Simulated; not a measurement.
# Short-range order in K₂Na₂Ca₂Mg₉Al₄Fe₂Si₁₅O₅₁ glass

A K₂Na₂Ca₂Mg₉Al₄Fe₂Si₁₅O₅₁ glass at 2.80 g/cm³. 87 atoms were melted at 3000 K with Guillot and Sator's pair potential (2007) with the boron terms of Wang and co-workers (2018) and cooled to 300 K at 100 K/ps. After that the atoms were relaxed with PBE in the fixed cell. g(r) compares the number of pairs at each distance with that of a uniform spread of atoms; distances are smeared by 0.09 Å. Other pairs aren't drawn.

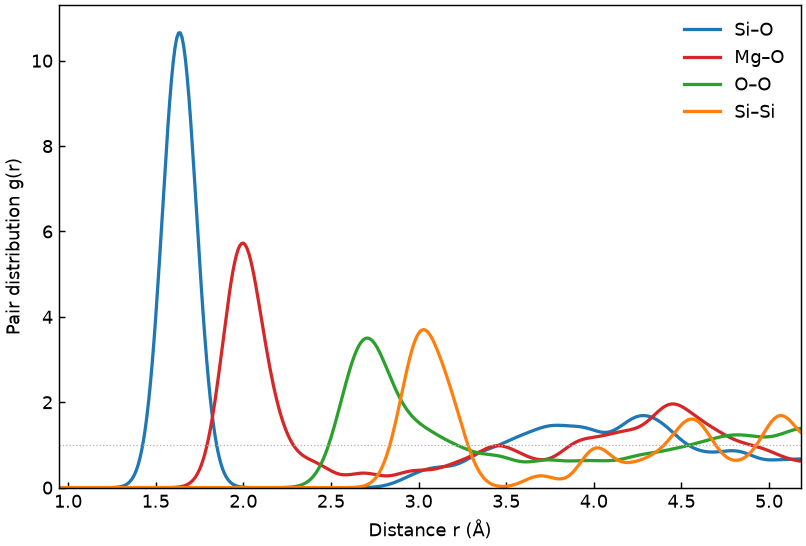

The Si–O bonds average 1.65 Å, with a spread of 0.04 Å, and no Si–O pair lies between 1.74 and 2.92 Å, so neighbours can be counted without a choice of cutoff: every Si atom has four. The first O–O peak is at 2.71 Å, 1.64 times the bond length; in a regular tetrahedron the edge is 1.63 times the distance from the centre to a corner. g(r) of Mg–O peaks at 2.0 Å. Counted to 2.6 Å, a Mg atom has 4.6 O neighbours on average, and 0.1 Å more makes that 4.8. Beyond 5.2 Å, half the width of the box, the cell's own copies would show.

Values given without a source come from calculations.

Measured cost: 8.1 min on 4 threads of Arm Neoverse V2, shared host (relaxation of atoms, PBE, spin-polarised, K2Na2Ca2Mg9Al4Fe2Si15O51, 87 atoms, k-mesh 1×1×1, cutoff 420 eV).
